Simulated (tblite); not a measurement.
# C₅H₉PSi: geometry relaxation

C₅H₉PSi, computed with GFN2-xTB geometry optimisation, gas phase (tblite 0.8.0).

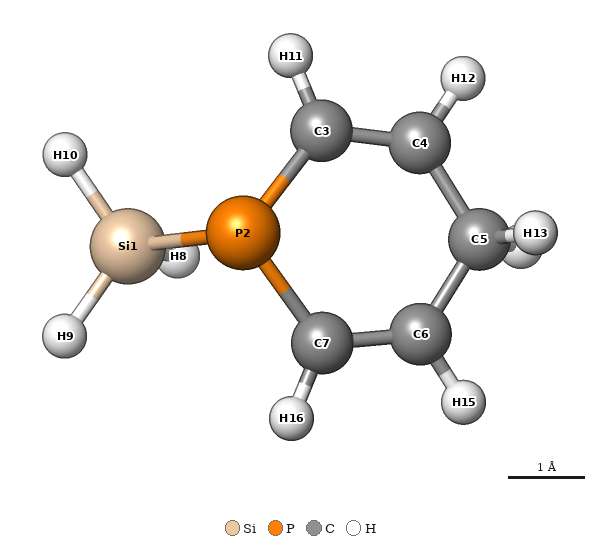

Figure 1. The input geometry (ball-and-stick view, seen at a tilt; atoms are numbered from 1 in the order of the input).

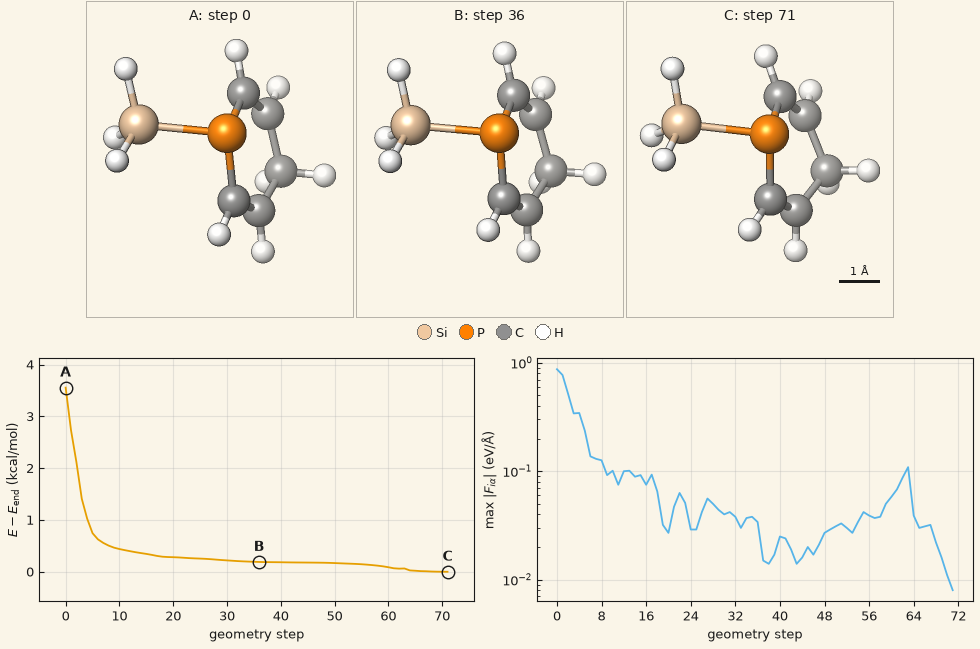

Figure 2. Frames of the relaxation (ball-and-stick view, seen at a tilt) above the curves, on which the letters mark them (steps are counted from 0).

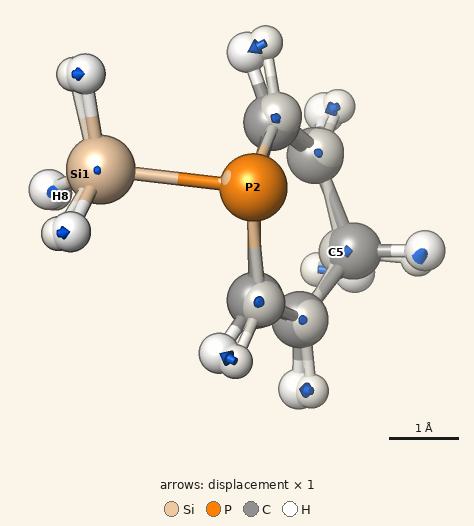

Figure 3. Start (faint) and end (solid) with the displacements as blue arrows, at true length (ball-and-stick view, seen at a tilt). The two geometries are laid on each other by the best rigid fit. The atom that moves furthest after the best rigid fit is H14 (0.54 Å). By element the largest moves are H 0.54 Å, C 0.17 Å, Si 0.09 Å, P 0.08 Å. Among the contacts that change: P2–C7 1.836 → 1.805 Å, Si1–H8 1.492 → 1.466 Å, P2–C3 1.826 → 1.805 Å, Si1–H10 1.480 → 1.463 Å. Among the angles that change: P2–C7–H16 120.5° → 115.4°, P2–C3–H11 120.2° → 115.4°, C3–P2–C7 101.7° → 97.1°. After 71 geometry steps the energy has fallen by 3.55 kcal/mol. The largest force component goes from 0.87 to 0.008 eV/Å. (Atoms are counted from 1 in the order of the input.)

The input and output of the run follow.

Input file:
```
{"job": {"kind": "relax", "xc": "GFN2-xTB", "basis": "xTB"}, "charge": 0, "multiplicity": 1}
Si     2.704000     0.115100    -0.046100
P      0.808200    -0.002700    -1.230100
C     -0.141000     1.396900    -0.540300
C     -1.328700     1.227900     0.059300
C     -2.019400    -0.078400     0.376900
C     -1.219900    -1.326200     0.155400
C     -0.023200    -1.440300    -0.446700
H      2.402500     0.161000     1.413900
H      3.541400    -1.073500    -0.340900
H      3.424600     1.351000    -0.423400
H      0.212100     2.415300    -0.674500
H     -1.865600     2.104400     0.405300
H     -2.943500    -0.137100    -0.212500
H     -2.314400    -0.053400     1.421800
H     -1.672500    -2.222000     0.559200
H      0.427700    -2.429000    -0.488800
```

The first line tells a small driver script what to run in tblite; the rest is the geometry in Å.

Run as:
```bash
OMP_NUM_THREADS=1 python <driver script> task.json out
```

Output:
```
step      E/eV     max force
  0    -530.22562    1.264
  1    -530.26132    0.885
  2    -530.28795    0.555
  3    -530.31865    0.453
  4    -530.33530    0.379
  5    -530.34746    0.236
  6    -530.35260    0.190
  7    -530.35559    0.139
  8    -530.35787    0.156
  9    -530.35957    0.098
 10    -530.36072    0.101
 11    -530.36166    0.076
 12    -530.36253    0.115
 13    -530.36337    0.107
 14    -530.36410    0.089
 15    -530.36479    0.093
 16    -530.36559    0.103
 17    -530.36649    0.099
 18    -530.36714    0.065
 19    -530.36741    0.034
 20    -530.36755    0.031
 21    -530.36774    0.052
 22    -530.36803    0.064
 23    -530.36833    0.051
 24    -530.36854    0.030
 25    -530.36871    0.032
 26    -530.36892    0.043
 27    -530.36922    0.059
 28    -530.36958    0.053
 29    -530.36993    0.048
 30    -530.37023    0.047
 31    -530.37052    0.044
 32    -530.37081    0.044
 33    -530.37104    0.036
 34    -530.37122    0.042
 35    -530.37139    0.040
 36    -530.37154    0.037
 37    -530.37164    0.020
 38    -530.37169    0.016
 39    -530.37173    0.018
 40    -530.37178    0.025
 41    -530.37186    0.026
 42    -530.37192    0.024
 43    -530.37197    0.015
 44    -530.37200    0.017
 45    -530.37204    0.021
 46    -530.37208    0.018
 47    -530.37213    0.024
 48    -530.37219    0.031
 49    -530.37230    0.034
 50    -530.37246    0.036
 51    -530.37265    0.035
 52    -530.37283    0.033
 53    -530.37300    0.036
 54    -530.37319    0.037
 55    -530.37344    0.043
 56    -530.37377    0.043
 57    -530.37416    0.050
 58    -530.37462    0.051
 59    -530.37519    0.061
 60    -530.37594    0.082
 61    -530.37682    0.092
 62    -530.37713    0.108
 63    -530.37699    0.148
 64    -530.37861    0.041
 65    -530.37888    0.034
 66    -530.37920    0.038
 67    -530.37932    0.033
 68    -530.37954    0.025
 69    -530.37966    0.018
 70    -530.37972    0.013
 71    -530.37974    0.009
```

Trajectory as extended XYZ (Å, eV, eV/Å), 7 of the 72 frames kept, from step=0 to step=71:
```
16
Properties=species:S:1:pos:R:3:forces:R:3 step=0 energy=-530.22562
Si    2.7040    0.1151   -0.0461    0.1290  -0.0010   0.4690
P     0.8082   -0.0027   -1.2301   -0.1310  -0.1670  -0.1790
C    -0.1410    1.3969   -0.5403   -0.7870  -0.6470   0.5060
C    -1.3287    1.2279    0.0593    0.5320  -0.2150  -0.1540
C    -2.0194   -0.0784    0.3769    0.3790   0.2600  -0.4610
C    -1.2199   -1.3262    0.1554    0.8710  -0.0020  -0.3990
C    -0.0232   -1.4403   -0.4467   -0.8460   0.7590   0.5520
H     2.4025    0.1610    1.4139    0.1880  -0.0220  -0.3550
H     3.5414   -1.0735   -0.3409   -0.2510   0.2890   0.0440
H     3.4246    1.3510   -0.4234   -0.1750  -0.2520   0.0380
H     0.2121    2.4153   -0.6745    0.2390  -0.3290  -0.1730
H    -1.8656    2.1044    0.4053   -0.0310  -0.0360  -0.0120
H    -2.9435   -0.1371   -0.2125   -0.0220  -0.0020   0.0080
H    -2.3144   -0.0534    1.4218   -0.1700   0.0190   0.3070
H    -1.6725   -2.2220    0.5592   -0.0880  -0.0400   0.0520
H     0.4277   -2.4290   -0.4888    0.1630   0.3860  -0.2430
16
Properties=species:S:1:pos:R:3:forces:R:3 step=12 energy=-530.36253
Si    2.6786    0.1184   -0.0125   -0.1000  -0.0030  -0.0560
P     0.8047   -0.0098   -1.2559    0.0510   0.0150   0.0280
C    -0.1516    1.3403   -0.5379   -0.0120  -0.0240   0.0070
C    -1.3220    1.2089    0.0748    0.0470   0.0080  -0.0110
C    -2.0270   -0.0751    0.3841    0.0220   0.0080  -0.0310
C    -1.2105   -1.3109    0.1668    0.0320  -0.0050  -0.0180
C    -0.0318   -1.3827   -0.4396   -0.0130   0.0200   0.0180
H     2.4366    0.1584    1.4302    0.0080   0.0030   0.0400
H     3.4906   -1.0528   -0.3405   -0.0210  -0.0290  -0.0010
H     3.3839    1.3312   -0.4263   -0.0270   0.0210   0.0010
H     0.2710    2.3236   -0.7091   -0.0360   0.0000   0.0050
H    -1.8457    2.0970    0.4107    0.0150   0.0080   0.0370
H    -2.9464   -0.1367   -0.2151    0.0250  -0.0050  -0.0300
H    -2.3586   -0.0515    1.4316    0.0230  -0.0010  -0.0290
H    -1.6561   -2.2150    0.5665    0.0210  -0.0040   0.0400
H     0.4769   -2.3343   -0.5393   -0.0340  -0.0130   0.0010
16
Properties=species:S:1:pos:R:3:forces:R:3 step=24 energy=-530.36854
Si    2.6504    0.1171   -0.0090   -0.0170  -0.0020   0.0010
P     0.8005   -0.0103   -1.2727   -0.0280  -0.0050  -0.0100
C    -0.1493    1.3417   -0.5499    0.0110   0.0000   0.0200
C    -1.3069    1.2100    0.0837    0.0030   0.0060   0.0160
C    -2.0158   -0.0748    0.3754    0.0000   0.0030  -0.0120
C    -1.1949   -1.3096    0.1768   -0.0100  -0.0070  -0.0050
C    -0.0292   -1.3851   -0.4511    0.0190   0.0060   0.0210
H     2.4381    0.1599    1.4407   -0.0290  -0.0030  -0.0050
H     3.4446   -1.0657   -0.3385    0.0190  -0.0070  -0.0050
H     3.3372    1.3396   -0.4235    0.0200   0.0100  -0.0080
H     0.2735    2.3256   -0.7144    0.0000  -0.0020  -0.0030
H    -1.8188    2.0928    0.4502    0.0200   0.0170  -0.0010
H    -2.9151   -0.1366   -0.2530   -0.0120  -0.0080  -0.0040
H    -2.3716   -0.0530    1.4133   -0.0160   0.0030  -0.0100
H    -1.6295   -2.2054    0.6061    0.0240  -0.0160   0.0060
H     0.4791   -2.3373   -0.5456   -0.0030   0.0050  -0.0010
16
Properties=species:S:1:pos:R:3:forces:R:3 step=36 energy=-530.37154
Si    2.6316    0.1155   -0.0291    0.0340   0.0040  -0.0140
P     0.7839   -0.0118   -1.2962   -0.0010   0.0010  -0.0250
C    -0.1441    1.3403   -0.5457   -0.0050   0.0020   0.0020
C    -1.2936    1.2100    0.1024    0.0040  -0.0020   0.0060
C    -2.0148   -0.0748    0.3677   -0.0130  -0.0080  -0.0020
C    -1.1818   -1.3069    0.1950   -0.0060  -0.0020  -0.0120
C    -0.0239   -1.3824   -0.4472   -0.0100  -0.0030   0.0130
H     2.3658    0.1549    1.4113    0.0070   0.0010   0.0090
H     3.4404   -1.0647   -0.3394   -0.0110   0.0140   0.0010
H     3.3329    1.3381   -0.4257   -0.0100  -0.0180   0.0040
H     0.2858    2.3222   -0.7021    0.0110   0.0000   0.0090
H    -1.7851    2.0937    0.4929   -0.0100   0.0010   0.0080
H    -2.8860   -0.1371   -0.3000   -0.0040  -0.0040   0.0090
H    -2.4146   -0.0559    1.3893    0.0060   0.0040  -0.0250
H    -1.5957   -2.2006    0.6483   -0.0050   0.0090   0.0090
H     0.4913   -2.3314   -0.5330    0.0120   0.0000   0.0080
16
Properties=species:S:1:pos:R:3:forces:R:3 step=47 energy=-530.37213
Si    2.6287    0.1152   -0.0378    0.0070   0.0010   0.0000
P     0.7771   -0.0125   -1.3027    0.0210   0.0030  -0.0040
C    -0.1430    1.3398   -0.5421   -0.0010  -0.0010  -0.0020
C    -1.2941    1.2094    0.1029    0.0120  -0.0010   0.0210
C    -2.0190   -0.0755    0.3576   -0.0080   0.0000   0.0030
C    -1.1824   -1.3064    0.1958    0.0000  -0.0010  -0.0010
C    -0.0234   -1.3818   -0.4439    0.0060   0.0030   0.0060
H     2.3604    0.1548    1.4030    0.0080   0.0000  -0.0040
H     3.4380   -1.0647   -0.3444   -0.0040   0.0030  -0.0050
H     3.3312    1.3376   -0.4299   -0.0050  -0.0050  -0.0060
H     0.2973    2.3191   -0.6854   -0.0020   0.0040   0.0050
H    -1.7792    2.0897    0.5085   -0.0100   0.0070  -0.0060
H    -2.8855   -0.1379   -0.3153   -0.0020  -0.0050  -0.0130
H    -2.4257   -0.0568    1.3754   -0.0120   0.0040   0.0040
H    -1.5904   -2.1950    0.6637   -0.0060  -0.0040   0.0000
H     0.5023   -2.3261   -0.5168   -0.0030  -0.0060   0.0040
16
Properties=species:S:1:pos:R:3:forces:R:3 step=59 energy=-530.37519
Si    2.6523    0.1148   -0.0913   -0.0310  -0.0070   0.0310
P     0.7558   -0.0122   -1.2769   -0.0120  -0.0060   0.0200
C    -0.1303    1.3369   -0.4706   -0.0390   0.0030  -0.0470
C    -1.3028    1.2044    0.1343   -0.0080   0.0110   0.0350
C    -2.0567   -0.0794    0.2997   -0.0040   0.0040  -0.0190
C    -1.1914   -1.2999    0.2268   -0.0220  -0.0160   0.0050
C    -0.0129   -1.3746   -0.3762   -0.0020   0.0090  -0.0190
H     2.4368    0.1580    1.3583    0.0260  -0.0010  -0.0030
H     3.4284   -1.0747   -0.4338    0.0500  -0.0090  -0.0020
H     3.3234    1.3401   -0.5185    0.0470   0.0160  -0.0080
H     0.3396    2.3092   -0.5572   -0.0080  -0.0150   0.0010
H    -1.7812    2.0727    0.5702    0.0000   0.0250   0.0170
H    -2.8358   -0.1414   -0.4715    0.0030  -0.0070  -0.0450
H    -2.5831   -0.0677    1.2600    0.0210   0.0030   0.0150
H    -1.5938   -2.1732    0.7245    0.0020  -0.0280   0.0300
H     0.5441   -2.3040   -0.3892   -0.0230   0.0170  -0.0110
16
Properties=species:S:1:pos:R:3:forces:R:3 step=71 energy=-530.37974
Si    2.6850    0.1139   -0.1428    0.0060   0.0000  -0.0030
P     0.7290   -0.0116   -1.2323   -0.0020   0.0010   0.0050
C    -0.1391    1.3355   -0.4012   -0.0020  -0.0010   0.0010
C    -1.3269    1.2000    0.1734    0.0030  -0.0040   0.0070
C    -2.1001   -0.0837    0.2324    0.0010  -0.0010  -0.0040
C    -1.2165   -1.2951    0.2639    0.0030   0.0040   0.0060
C    -0.0194   -1.3662   -0.3028   -0.0040  -0.0010  -0.0040
H     2.5710    0.1618    1.3177    0.0000   0.0000  -0.0010
H     3.4536   -1.0697   -0.5285    0.0000  -0.0060   0.0020
H     3.3483    1.3292   -0.6156    0.0000   0.0060   0.0020
H     0.3599    2.2959   -0.4289   -0.0010  -0.0020  -0.0030
H    -1.7974    2.0514    0.6494    0.0020  -0.0010  -0.0010
H    -2.7560   -0.1446   -0.6462   -0.0080  -0.0010  -0.0020
H    -2.7491   -0.0807    1.1125    0.0020   0.0010  -0.0040
H    -1.6117   -2.1484    0.8012    0.0020   0.0030  -0.0010
H     0.5620   -2.2786   -0.2637    0.0000   0.0020   0.0000
```

Summary:

- outcome: converged
- total energy: −530.3797 eV
- hardware: 1 CPU thread, shared host
- peak memory: 0.17 GiB
